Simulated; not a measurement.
# BaH2 (model cell, started as rutile): following an unstable mode, part 3 of 3

Which phase does BaH2 (model cell, started as rutile) fall into along its unstable mode, and how much energy does it gain?

DFT PBEsol, scalar-relativistic, plane waves, PAW.

So far. Step 4 (The mode frozen in, largest atomic shift 0.45 Å): The run ends at a pressure of -0.68 GPa, with forces up to 0.27 eV/Å. Step 5 (Energy along the mode, all amplitudes (two of the runs …): The lowest of the steps tried is at 0.45 Å, 1.89 meV/atom below the parent; the bottom of the well need not coincide with a step. The relaxed cell has a, b, c = 4.523, 7.142, 7.562 Å (conventional setting).

The structure was built from a prototype and need not be the compound's stable phase.

## 7. Modes of the new phase

A relaxed structure may still be a saddle point, so its zone-centre modes are computed. The response to a homogeneous field gives the Born charges and the dielectric tensor, and its change with displacement the Raman tensors.

input.yaml reads:

```yaml
crystal:
  lattice:
    - [5.198547615, -0.1486028435, 0.0]
    - [-0.1486028435, 5.198547615, 0.0]
    - [0.0, 0.0, 4.5227182479]
  atoms:
    - { symbol: Ba, position: [0.0497612354, -0.0497612354, 0.0] }
    - { symbol: Ba, position: [0.5059099682, 0.4940900318, 0.5] }
    - { symbol: H, position: [0.2241130263, 0.4279010725, 0.0] }
    - { symbol: H, position: [0.5720989275, 0.7758869737, 0.0] }
    - { symbol: H, position: [0.8484676164, 0.1515323836, 0.5] }
    - { symbol: H, position: [0.1833919624, 0.8166080376, 0.5] }
kpoints:
  mp_grid: { grid: [4, 4, 6] }
hamiltonian:
  xc: pbesol
scf:
  occupations: { method: fixed }
output:
  eigenvalues: true
phonons:
  method: dfpt
  dielectric: true
  rigid_motions: translations
  raman: true
```

Launch:

```sh
$ dft run input.yaml --threads 8 --pin off --max-ram 14336MiB --backend cpu --events-out ev --progress --plain --runs-dir out
```

Numbers of over 12 decimals in the logs are rounded to 6 here.

The program printed:

```text
[...]
Crystal: 6 atoms, lattice volume = 122.126 Å³
Basis set: ecut = 420 eV, 2389 PW (Γ), exchange–correlation on 72×72×64 points (8 copies of the dense FFT grid, shifted against one another)
Bands: 18, of which v1, the nominal top of the filled ones, is band 12 counted from 1 (11 counted from 0)
Symmetry: 4 space group operations
k-points: 52 of 96 (irreducible under 1 space group operation, time reversal used)
[...]
SCF iter   1: F=—  HF=-11789.953987 eV  |F-HF|=—  |Δ(HF+E_count)|=         —  Δρ=5.35e-3  dr2=3.31e-2  ethr=1.77e-3  ⟨swp⟩=5.0  Hψ=4514  notcnv=0  defer=204
[...]
SCF iter   8: F=-11789.945357 eV  HF=-11789.945357 eV  |F-HF|=4.91e-11  |Δ(HF+E_count)|=   1.31e-9  Δρ=2.08e-7  dr2=7.19e-11  ethr=1.00e-12  ⟨swp⟩=14.6  Hψ=8269  notcnv=0
SCF 1 converged in 8 iterations: F = -11789.945357 eV  dr2 = 7.19e-11
[...]
NSCF: frozen V_eff on 2 k-points
[...]
Bands: 13, of which v1, the nominal top of the filled ones, is band 12 counted from 1 (11 counted from 0)
k-points: 80 of 512 (time reversal used)
[...]
Eigensolver: Dense (80 Hₖ)
SCF iter   1: F=—  HF=-11789.943447 eV  |F-HF|=—  |Δ(HF+E_count)|=         —  Δρ=1.62e-4  dr2=8.41e-6  ethr=1.00e-1
[...]
SCF iter   5: F=-11789.943454 eV  HF=-11789.943454 eV  |F-HF|=3.82e-11  |Δ(HF+E_count)|=  7.06e-10  Δρ=1.31e-7  dr2=3.54e-11  ethr=2.44e-12
SCF 1 converged in 5 iterations: F = -11789.943454 eV  dr2 = 3.54e-11
[...]
SCF converged after 8 iterations
Free energy (F): -11789.945357 eV
[...]
Internal energy: -11789.945357 eV  (E = F + TS)
E sigma→0 (E₀):  -11789.945357 eV
Fermi energy:    4.802051 eV
[...]
--- Band table (eV; the first three rows and the last of 52) ---
  k-point 0: bands = [... 8 lower, 0.9311, 2.3010, 3.3403, 4.8021, 7.3643, 7.4734, 8.3849, 8.5928, ... 2 higher]
  k-point 1: bands = [... 8 lower, 1.2456, 2.5410, 3.3176, 4.5474, 7.1279, 7.5006, 8.0603, 8.3485, ... 2 higher]
  k-point 2: bands = [... 8 lower, 1.9702, 2.9326, 3.2550, 4.1090, 6.9206, 7.5137, 7.9661, 7.9936, ... 2 higher]
  k-point 51: bands = [... 8 lower, 3.0841, 3.4271, 3.4936, 3.5708, 6.8085, 6.8712, 8.8921, 9.1601, ... 2 higher]
[...]
ASR residual: 9.664e-5 → 0.000e0 eV/Å²; symmetrization residual: 8.423e-7 eV/Å²
  ASR residual per site (eV/Å²): 3.20e-5 9.36e-5 2.96e-5 2.96e-5 9.66e-5 9.21e-5
[...]
ε∞ (high-frequency dielectric tensor):
        4.225903     0.131852    -0.000000
        0.131852     4.225903     0.000000
       -0.000000     0.000000     4.450552
[...]
Born effective charges Z* (e; rows j = field, columns β = displacement):
    site 0:
         1.85411   -0.03978   -0.00000
        -0.03978    1.85411   -0.00000
        -0.00000   -0.00000    2.26739
    site 1:
         2.26003    0.11525   -0.00000
         0.11525    2.26003   -0.00000
        -0.00000   -0.00000    2.50484
    site 2:
        -0.81953   -0.11697    0.00000
        -0.09427   -1.13033    0.00000
         0.00000    0.00000   -1.15846
    site 3:
        -1.13033   -0.09427    0.00000
        -0.11697   -0.81953    0.00000
         0.00000    0.00000   -1.15846
    site 4:
        -1.15938    0.02927    0.00000
         0.02927   -1.15938   -0.00000
         0.00000   -0.00000   -1.21274
    site 5:
        -1.00490    0.10649    0.00000
         0.10649   -1.00490   -0.00000
         0.00000   -0.00000   -1.24258
  Z* charge neutrality: 1.197e-3 e pre-enforcement
[...]
optical modes at Γ without the LO–TO term, one row a degenerate level:
      ω (cm⁻¹)  modes    IR ((D/Å)²/amu)  static Raman (Å⁴/amu)  depolarisation
       -441.27      1            37.0599                 1.6717           0.750
       -210.25      1            18.0878                 0.3101           0.750
         78.85      1             0.2974                 0.7834           0.750
        102.82      1             0.0377                 1.8513           0.093
        110.02      1             2.2698                 0.0349           0.750
        514.10      1           102.5455               106.9584           0.750
        515.78      1             0.4207                59.5252           0.750
        532.22      1            32.9450               328.3641           0.311
        617.36      1             7.2346                 6.0281           0.750
        631.59      1             0.0000               172.9088           0.750
        748.57      1            46.0865                95.4347           0.750
        806.73      1            54.9001               134.3133           0.013
        895.01      1             5.9596               283.0486           0.052
       1021.39      1            22.2721                49.6822           0.750
       1074.90      1             3.6834               297.3551           0.211
  optical modes at Γ + LO–TO along q̂ = [1.0000, 0.0000, 0.0000]:
      ω (cm⁻¹)  modes    IR ((D/Å)²/amu)  static Raman (Å⁴/amu)  depolarisation
       -390.84      1            18.6481                26.5158           0.729
       -126.74      1            18.6952                18.1981           0.692
         78.85      1             0.2974                 0.7834           0.750
        102.92      1             0.0424                 1.8835           0.092
        137.84      1             9.9325                10.3534           0.649
        514.10      1           102.5455               106.9584           0.750
        515.94      1             0.6881                59.6035           0.729
        572.74      1            16.7390               285.7198           0.230
        617.36      1             7.2346                 6.0281           0.750
        631.59      1             0.0000               172.9088           0.750
        771.52      1            49.8897                90.0523           0.302
        882.78      1             6.9545               346.0040           0.031
        956.09      1            67.5966                40.1430           0.724
       1021.39      1            22.2721                49.6822           0.750
       1083.18      1            12.2647               348.6134           0.266
  optical modes at Γ + LO–TO along q̂ = [0.0000, 1.0000, 0.0000]:
      ω (cm⁻¹)  modes    IR ((D/Å)²/amu)  static Raman (Å⁴/amu)  depolarisation
       -390.84      1            18.6481                26.5158           0.729
       -126.74      1            18.6952                18.1981           0.692
         78.85      1             0.2974                 0.7834           0.750
        102.92      1             0.0424                 1.8835           0.092
        137.84      1             9.9325                10.3534           0.649
        514.10      1           102.5455               106.9584           0.750
        515.94      1             0.6881                59.6035           0.729
        572.74      1            16.7390               285.7198           0.230
        617.36      1             7.2346                 6.0281           0.750
        631.59      1             0.0000               172.9088           0.750
[...]
optical modes at Γ + LO–TO along q̂ = [0.0000, 0.0000, 1.0000]:
      ω (cm⁻¹)  modes    IR ((D/Å)²/amu)  static Raman (Å⁴/amu)  depolarisation
[...]
102.82      1             0.0377                 1.8513           0.093
        110.02      1             2.2698                 0.0349           0.750
        515.78      1             0.4207                59.5252           0.750
        532.22      1            32.9450               328.3641           0.311
        608.67      1             0.8919                31.4989           0.750
        631.59      1             0.0000               172.9088           0.750
        748.57      1            46.0865                95.4347           0.750
        794.48      1            64.3393                38.9756           0.750
        806.73      1            54.9001               134.3133           0.013
        895.01      1             5.9596               283.0486           0.052
       1074.90      1             3.6834               297.3551           0.211
       1098.14      1            67.0782                61.0201           0.750
```

It took 98 s on 8 threads of Arm Neoverse V2, shared host; peak memory 2.1 GiB; 12 min of CPU time.

This step gave:

```yaml
sum_rule_residual_before_enforcement: 9.66e-5 eV/Å²
miss_of_the_charge_sum_rule: 0.001197 e
estimated_error_of_the_dielectric_tensor: 0.01118
estimated_error_of_the_born_charges: 0.01091 e
point_group: mm2
highest_optical_mode_at_the_zone_centre_no_lo_to_term: 1075 cm⁻¹
lowest_optical_zone_centre_mode: -441.3 cm⁻¹
mean_high_frequency_dielectric_constant: 4.301
largest_born_charge_third_of_the_trace: 2.342 e
top_of_the_zone_centre_spectrum_with_the_field: 1098 cm⁻¹
```

Without the LO-TO term. Patterns of degenerate modes are one choice out of their space. The modes at Γ (shares of kinetic energy by element, %) (negative means imaginary):

```
mode  frequency (cm⁻¹)  symmetry  Ba %  H %
   1            -441.3        B2     1   99
   2            -210.2        B2    10   90
   3               0.0  acoustic    99    1
   4               0.0  acoustic    99    1
   5               0.0  acoustic    99    1
   6              78.8        B1   100    0
   7             102.8        A1   100    0
   8             110.0        B2    90   10
   9             514.1        B1     1   99
  10             515.8        B2     0  100
  11             532.2        A1     1   99
  12             617.4        B1     0  100
  13             631.6        A2     0  100
  14             748.6        B2     1   99
  15             806.7        A1     1   99
  16             895.0        A1     0  100
  17            1021.4        B1     0  100
  18            1074.9        A1     0  100
```

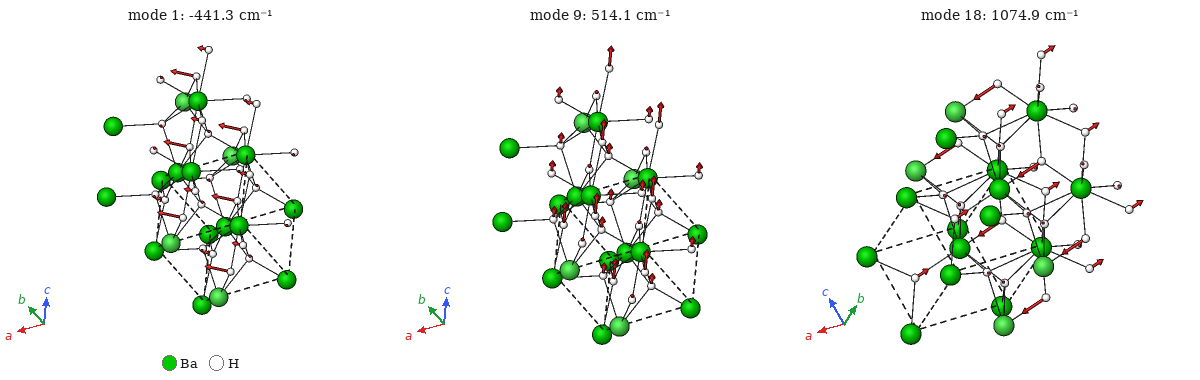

Displacement patterns of modes 1, 9 and 18 at Γ; arrows are exaggerated. 1×2×1 cells are drawn. Some periodic images of atoms are drawn too.

Optical modes at the zone centre, without and with the macroscopic field of the longitudinal modes; each column is sorted by frequency, so a row need not hold one and the same mode. Modes with and without the field, by row:

| rank among optical modes | no field (cm⁻¹) | q along (1, 0, 0) (cm⁻¹) | q along (0, 0, 1) (cm⁻¹) |
| --- | --- | --- | --- |
| 1 | -441.3 | -390.8 | -441.3 |
| 2 | -210.2 | -126.7 | -210.2 |
| 3 | 78.8 | 78.8 | 81.5 |
| 4 | 102.8 | 102.9 | 102.8 |
| 5 | 110 | 137.8 | 110 |
| 6 | 514.1 | 514.1 | 515.8 |
| 7 | 515.8 | 515.9 | 532.2 |
| 8 | 532.2 | 572.7 | 608.7 |
| 9 | 617.4 | 617.4 | 631.6 |
| 10 | 631.6 | 631.6 | 748.6 |
| 11 | 748.6 | 771.5 | 794.5 |
| 12 | 806.7 | 882.8 | 806.7 |
| 13 | 895 | 956.1 | 895 |
| 14 | 1021 | 1021 | 1075 |
| 15 | 1075 | 1083 | 1098 |

Born charge (rows field, columns displacement) (e), principal values of the symmetric part by kind of site:

```csv
atom,atoms with these values,low,middle,high,mean
Ba1,1,1.81,1.89,2.27,1.99
Ba2,1,2.14,2.38,2.50,2.34
H3,2,-1.16,-1.16,-0.79,-1.04
H5,1,-1.21,-1.19,-1.13,-1.18
H6,1,-1.24,-1.11,-0.90,-1.08
```

In full for H5:

```
-1.16  0.03  0.00
 0.03 -1.16  0.00
 0.00  0.00 -1.21
```

High-frequency dielectric tensor:

```
4.23 0.13 0.00
0.13 4.23 0.00
0.00 0.00 4.45
```

Transverse modes; imaginary modes are left out. Infrared lines, with heights relative to the strongest:

| position (cm⁻¹) | label | relative intensity |
| --- | --- | --- |
| 79 | B1 | 0.3 |
| 103 | A1 | 0.0 |
| 110 | B2 | 2.2 |
| 514 | B1 | 100 |
| 516 | B2 | 0.4 |
| 532 | A1 | 32 |
| 617 | B1 | 7.1 |
| 632 | A2 | 0.0 |
| 749 | B2 | 45 |
| 807 | A1 | 54 |
| 895 | A1 | 5.8 |
| 1021 | B1 | 22 |
| 1075 | A1 | 3.6 |

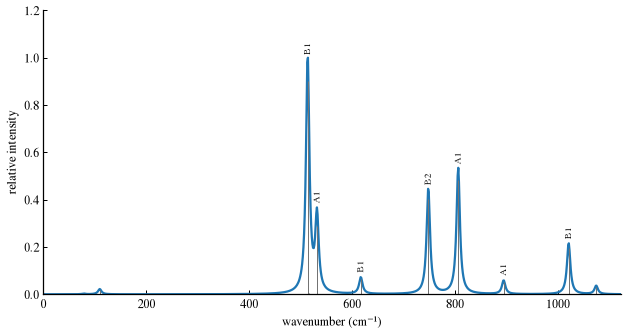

The infrared spectrum, broadened with Lorentzians of width 8 cm⁻¹; bars mark the lines.

Activity x (w_L - w)^4 (n + 1)/w, 532 nm, 300 K; imaginary modes are left out; the tensors are static ones, while 532 nm light lies above the computed direct gap, where resonance would change the heights; modes without the macroscopic field alone. Raman lines, with heights relative to the strongest:

```csv
position (cm⁻¹),label,relative intensity
79,B1,5.2
103,A1,7.6
110,B2,0.1
514,B1,34
516,B2,19
532,A1,100
617,B1,1.5
632,A2,42
749,B2,19
807,A1,24
895,A1,44
1021,B1,6.6
1075,A1,37
```

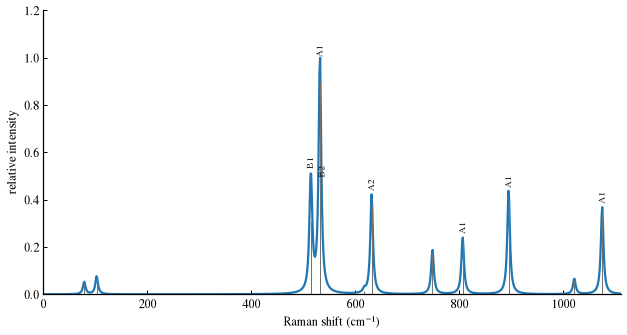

The Raman spectrum, broadened with Lorentzians of width 6 cm⁻¹; bars mark the lines.

Before it was imposed, the acoustic sum rule was missed by 9.7e-5 eV/Å² and the charge sum rule by 0.0012 e. Small misses are needed for a sound result but don't prove that mesh and cutoff are converged. The lowest optical mode is imaginary, 441.3i cm⁻¹, so the energy falls along it.

The log warns of the k mesh: “the force constants stand on the 4×4×6 k-mesh, whose period is 13.93 times the interband length at k = (0.0000, 0.0000, 0.0000), direct gap 2.562 eV, under 14: take them and everything formed from them as unconverged”.

## 8. What came out

```
unstable mode of the parent                                                      : q = (0, 0, 0), 187i cm⁻¹
depth at the lowest point sampled                                                : 1.89 meV/atom
largest atomic shift at that point                                               : 0.45 Å
space group reached (within 0.01 Å)                                              : Amm2
energy gained over the parent (first relaxation, on the mesh of the frozen mode) : 28.0 meV/atom
volume per atom, phase reached                                                   : 20.4 Å³
gap on the k-mesh, phase reached                                                 : 1.34 eV
lowest optical zone-centre mode, phase reached                                   : -441 cm⁻¹
highest optical mode at the zone centre (no LO-TO term), phase reached           : 1075 cm⁻¹
```

**Reading.** Along this mode the structure falls into Amm2, 28.0 meV/atom below the parent. At the parent's cell the well is 1.887 meV/atom deep on the steps tried, with its lowest point at a shift of 0.45 Å. Relaxing atoms and cell changes the gain by +26.12 meV/atom against the lowest step (energies at zero smearing). Most of the total comes from this relaxation. The new phase still has an imaginary mode at the zone centre of its cell, so it is a saddle point on the way to a lower structure. Of the 4 patterns followed to their end from this parent, this one ends 154 meV/atom above the lowest, P4/nmm. Each path keeps the symmetry of its pattern, so a lower phase may lie along a pattern not tried. With the field response the log warns that the k mesh is coarse for the force constants too, so the frequencies may not be converged. The q mesh is too sparse to interpolate, so only the solved wavevectors are given. The program warns that the interpolation holds no quadrupole term, so branches close to Γ can be off in this crystal. The volume moved by more than a tenth on the k mesh of the start, so the energy gain is rough. Spin-orbit coupling is left out, which can matter for the heavy elements here. The starting cell was built on a prototype and not taken from a measurement, so the phase need not exist.

[Logs are printed without paths, hosts, clocks, repeated set-up lines and the standing remarks that a program may print on its own settings, such as how far it seeks lower states.]

[Hosts, paths, dates, database ids (printed as entryN), source tags and the programs' standing remarks are cut or masked in the printed files.]
